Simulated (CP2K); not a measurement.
# C3H7F (2-fluoropropane): r2SCAN/cc-pVDZ

Aim: the energy change on altering one bond length of C3H7F (2-fluoropropane) at r2SCAN/cc-pVDZ, from 2 runs. 

Program for the calculation: CP2K 2026.2.

## (1) Starting point

The species is C3H7F (11 atoms), meant as a singlet with charge 0. As SMILES, `CC(C)F`. The coordinates come from a PBE0-D4/def2-TZVP relaxation.

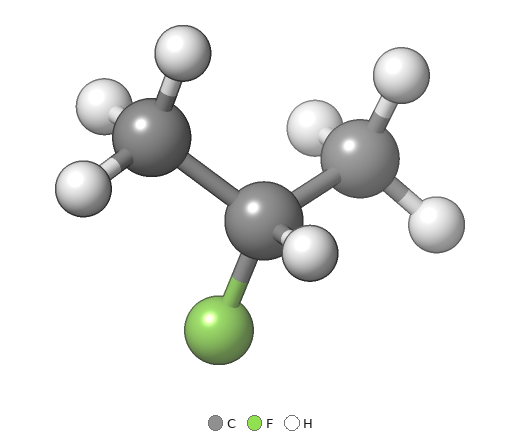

Viewed from a chosen angle; carbon grey, fluorine green, hydrogen white.

## (2) The energy at r2SCAN/cc-pVDZ

calc.inp

```
&FORCE_EVAL
   METHOD QS
   &DFT
      BASIS_SET_FILE_NAME ./cc_pvdz.basis
      POTENTIAL_FILE_NAME POTENTIAL
      ! Quickstep
      &QS
         METHOD GAPW
         EPS_DEFAULT 1.0E-10
      &END QS
      &MGRID
         CUTOFF 280
         REL_CUTOFF 50
         NGRIDS 4
      &END MGRID
      &POISSON
         PERIODIC NONE
         POISSON_SOLVER MULTIPOLE
      &END POISSON
      &SCF
         SCF_GUESS ATOMIC
         EPS_SCF 1.0E-06
         MAX_SCF 50
         &OT
            MINIMIZER DIIS
            PRECONDITIONER FULL_ALL
         &END OT
         &OUTER_SCF
            EPS_SCF 1.0E-06
            MAX_SCF 5
         &END OUTER_SCF
      &END SCF
      ! exchange and correlation
      &XC
         &XC_FUNCTIONAL
            &MGGA_X_R2SCAN
            &END MGGA_X_R2SCAN
            &MGGA_C_R2SCAN
            &END MGGA_C_R2SCAN
         &END XC_FUNCTIONAL
      &END XC
      &PRINT
         &MOMENTS
            PERIODIC F
            REFERENCE COM
            MAX_MOMENT 1
         &END MOMENTS
         &MO_CUBES
            NLUMO 1
            NHOMO -1
            WRITE_CUBE F
         &END MO_CUBES
         &LOWDIN ON
         &END LOWDIN
         &HIRSHFELD OFF
         &END HIRSHFELD
      &END PRINT
   &END DFT
   ! atoms, cell and kinds
   &SUBSYS
      &CELL
         ABC 10 10.6 10.1
         PERIODIC NONE
      &END CELL
      &COORD
         SCALED T
         C    0.46945500   0.59635849   0.41585149
         C    0.44494500   0.46883962   0.47740594
         C    0.55554500   0.42548113   0.56809901
         F    0.43149500   0.38055660   0.37571287
         H    0.38871500   0.62072642   0.34783168
         H    0.47484500   0.66890566   0.49248515
         H    0.56367500   0.59624528   0.36109901
         H    0.34924500   0.46878302   0.53037624
         H    0.65075500   0.42335849   0.51509901
         H    0.53463500   0.33109434   0.60591089
         H    0.56518500   0.48968868   0.65216832
      &END COORD
      &KIND C
         BASIS_SET cc-pVDZ
         POTENTIAL ALL
         LEBEDEV_GRID 194
         RADIAL_GRID 100
      &END KIND
      &KIND F
         BASIS_SET cc-pVDZ
         POTENTIAL ALL
         LEBEDEV_GRID 194
         RADIAL_GRID 100
      &END KIND
      &KIND H
         BASIS_SET cc-pVDZ
         POTENTIAL ALL
         LEBEDEV_GRID 194
         RADIAL_GRID 100
      &END KIND
   &END SUBSYS
&END FORCE_EVAL

&GLOBAL
   PROJECT_NAME calc
   RUN_TYPE ENERGY
   PRINT_LEVEL MEDIUM
&END GLOBAL
```

On the command line:

```bash
$ OMP_NUM_THREADS=1 cp2k.psmp -i calc.inp -o calc.out
```

The program printed:

```text
CP2K| version string:                                       CP2K version 2026.2
[...]
 GLOBAL| Method name                                                        CP2K
[...]
 GLOBAL| Run type                                                         ENERGY
[...]
 DFT| Spin restricted Kohn-Sham (RKS) calculation                            RKS
 DFT| Multiplicity                                                             1
[...]
 DFT| Charge                                                                   0
[...]
 FUNCTIONAL| MGGA_X_R2SCAN:
[...]
 FUNCTIONAL| MGGA_C_R2SCAN:
[...]
 QS| Method:                                                                GAPW
[...]
 QS| Density cutoff [a.u.]:                                                140.0
[...]
 QS| Relative density cutoff [a.u.]:                                        25.0
[...]
                             - Atoms:                                         11
[...]
                             - Spherical basis functions:                     91
[...]
 Number of electrons:                                                         34
[...]
     1 OT DIIS     0.15E+00    1.6     0.19937899      -211.2169388155 -2.11E+02
[...]
    19 OT DIIS     0.15E+00    1.7     0.00000093      -218.2666327192 -1.59E-09
  *** SCF run converged in    19 steps ***
[...]
  Overlap energy of the core charge distribution:               0.00000593803548
  Self energy of the core charge distribution:               -201.77494725403753
  Core Hamiltonian energy:                                    -23.05025453481605
  Hartree energy:                                              59.18426552929995
  Exchange-correlation energy:                                -11.49909137641796
[...]
                     Mulliken Population Analysis
 #  Atom  Element  Kind  Atomic population                           Net charge
       1     C        1          6.042716                             -0.042716
       2     C        1          5.893301                              0.106699
       3     C        1          6.042825                             -0.042825
       4     F        2          9.262068                             -0.262068
       5     H        3          0.957124                              0.042876
       6     H        3          0.966975                              0.033025
       7     H        3          0.960330                              0.039670
       8     H        3          0.990418                              0.009582
       9     H        3          0.960111                              0.039889
      10     H        3          0.957239                              0.042761
      11     H        3          0.966893                              0.033107
 # Total charge                             34.000000                  0.000000
[...]
  Dipole moment [Debye]
    X=  0.2744709E+00 Y=  0.1180754E+01 Z=  0.1236364E+01  Total=      1.7315050
[...]
 HOMO - LUMO gap [eV] :    9.380192
 ENERGY| Total FORCE_EVAL ( QS ) energy [hartree]           -218.266632719170730
[...]
```

Run time: 35 s. Hardware: 1 thread of Arm Neoverse V1, shared host; peak memory 0.64 GiB.

## (3) The distorted shape, same level

mol.inp

```
&FORCE_EVAL
  METHOD QS
  &DFT
    BASIS_SET_FILE_NAME ./cc_pvdz.basis
    POTENTIAL_FILE_NAME POTENTIAL
    CHARGE 0
    MULTIPLICITY 1
    &QS
      METHOD GAPW
      EPS_DEFAULT 1.0E-10
    &END QS
    &MGRID
      CUTOFF 280
      REL_CUTOFF 50
      NGRIDS 4
    &END MGRID
    &POISSON
      PERIODIC NONE
      POISSON_SOLVER MULTIPOLE
    &END POISSON
    &SCF
      SCF_GUESS ATOMIC
      EPS_SCF 1.0E-06
      MAX_SCF 50
      &OT ON
        MINIMIZER DIIS
        PRECONDITIONER FULL_ALL
      &END OT
      &OUTER_SCF
        EPS_SCF 1.0E-06
        MAX_SCF 5
      &END OUTER_SCF
    &END SCF
    &XC
      &XC_FUNCTIONAL
        &MGGA_X_R2SCAN
        &END MGGA_X_R2SCAN
        &MGGA_C_R2SCAN
        &END MGGA_C_R2SCAN
      &END XC_FUNCTIONAL
    &END XC
    &PRINT
      &MOMENTS
        PERIODIC F
        REFERENCE COM
        MAX_MOMENT 1
      &END MOMENTS
      &MO_CUBES
        NLUMO 1
        NHOMO -1
        WRITE_CUBE F
      &END MO_CUBES
      &LOWDIN ON
      &END LOWDIN
      &HIRSHFELD OFF
      &END HIRSHFELD
      &MO_MOLDEN ON
        NDIGITS 8
        NLUMO 1
      &END MO_MOLDEN
    &END PRINT
  &END DFT
  &SUBSYS
    &CELL
      ABC [angstrom] 10 10.6 10.1
      PERIODIC NONE
    &END CELL
    &COORD
      UNIT bohr
      C     -0.7102611     1.9752929    -1.1716982
      C     -1.1734330    -0.5790499     0.0031445
      C      0.9166041    -1.4475680     1.7341336
      F     -1.4276012    -2.3474556    -1.9377932
      H     -2.2360260     2.4634092    -2.4699401
      H     -0.6084049     3.4284923     0.2909498
      H      1.3373592     1.9726851    -2.3734960
      H     -2.9819009    -0.5801837     1.0141480
      H      2.7158123    -1.4900868     0.7225632
      H      0.5214624    -3.3382390     2.4558200
      H      1.0987737    -0.1614204     3.3387001
    &END COORD
    &TOPOLOGY
      &CENTER_COORDINATES
      &END CENTER_COORDINATES
    &END TOPOLOGY
    &KIND C
      BASIS_SET cc-pVDZ
      POTENTIAL ALL
      LEBEDEV_GRID 194
      RADIAL_GRID 100
    &END KIND
    &KIND F
      BASIS_SET cc-pVDZ
      POTENTIAL ALL
      LEBEDEV_GRID 194
      RADIAL_GRID 100
    &END KIND
    &KIND H
      BASIS_SET cc-pVDZ
      POTENTIAL ALL
      LEBEDEV_GRID 194
      RADIAL_GRID 100
    &END KIND
  &END SUBSYS
&END FORCE_EVAL

&GLOBAL
  PROJECT_NAME mol
  RUN_TYPE ENERGY
  PRINT_LEVEL MEDIUM
&END GLOBAL
```

On the command line:

```bash
$ OMP_NUM_THREADS=1 cp2k.psmp -i mol.inp > mol.out 2>&1
```

The program printed:

```text
CP2K| version string:                                       CP2K version 2026.2
[...]
 GLOBAL| Method name                                                        CP2K
[...]
 GLOBAL| Run type                                                         ENERGY
[...]
 DFT| Spin restricted Kohn-Sham (RKS) calculation                            RKS
 DFT| Multiplicity                                                             1
[...]
 DFT| Charge                                                                   0
[...]
 FUNCTIONAL| MGGA_X_R2SCAN:
[...]
 FUNCTIONAL| MGGA_C_R2SCAN:
[...]
 QS| Method:                                                                GAPW
[...]
 QS| Density cutoff [a.u.]:                                                140.0
[...]
 QS| Relative density cutoff [a.u.]:                                        25.0
[...]
                             - Atoms:                                         11
[...]
                             - Spherical basis functions:                     91
[...]
 Number of electrons:                                                         34
[...]
     1 OT DIIS     0.15E+00    1.6     0.19458929      -211.3871351821 -2.11E+02
[...]
    19 OT DIIS     0.15E+00    1.7     0.00000095      -218.2557985453 -9.44E-10
  *** SCF run converged in    19 steps ***
[...]
  Overlap energy of the core charge distribution:               0.00000512426285
  Self energy of the core charge distribution:               -201.77494725403753
  Core Hamiltonian energy:                                    -23.18688539551633
  Hartree energy:                                              59.29240029143067
  Exchange-correlation energy:                                -11.44903576858383
[...]
                     Mulliken Population Analysis
 #  Atom  Element  Kind  Atomic population                           Net charge
       1     C        1          6.092678                             -0.092678
       2     C        1          5.879360                              0.120640
       3     C        1          6.040160                             -0.040160
       4     F        2          9.260909                             -0.260909
       5     H        3          0.950171                              0.049829
       6     H        3          0.959597                              0.040403
       7     H        3          0.945599                              0.054401
       8     H        3          0.987936                              0.012064
       9     H        3          0.959157                              0.040843
      10     H        3          0.957367                              0.042633
      11     H        3          0.967066                              0.032934
 # Total charge                             34.000000                  0.000000
[...]
  Dipole moment [Debye]
    X=  0.1737640E+00 Y=  0.1148555E+01 Z=  0.1307862E+01  Total=      1.7492502
[...]
 HOMO - LUMO gap [eV] :    9.228798
 ENERGY| Total FORCE_EVAL ( QS ) energy [hartree]           -218.255798545265947
[...]
```

Run time: 36 s. Hardware: 1 thread of Arm Neoverse V1, shared host; peak memory 0.64 GiB.

## (4) Summary of results

Level: r2SCAN/cc-pVDZ.

| quantity | value |
| --- | --- |
| first shape: total energy | -218.26663 Eh |
| first shape: dipole moment | 1.73 D |
| first shape: HOMO energy | -7.61 eV |
| first shape: LUMO energy | 1.77 eV |
| first shape: HOMO–LUMO gap | 9.38 eV |
| distorted shape: total energy | -218.25580 Eh |
| distorted shape: dipole moment | 1.75 D |
| distorted shape: HOMO energy | -7.62 eV |
| distorted shape: LUMO energy | 1.61 eV |
| distorted shape: HOMO–LUMO gap | 9.23 eV |
| energy change with the C1–H7 bond stretched from 1.092 to 1.256 Å | 0.295 eV |

With the C1–H7 bond stretched from 1.092 to 1.256 Å the energy rises by 0.29 eV (6.8 kcal/mol). The first shape isn't relaxed at this level, so the change isn't measured from a minimum.
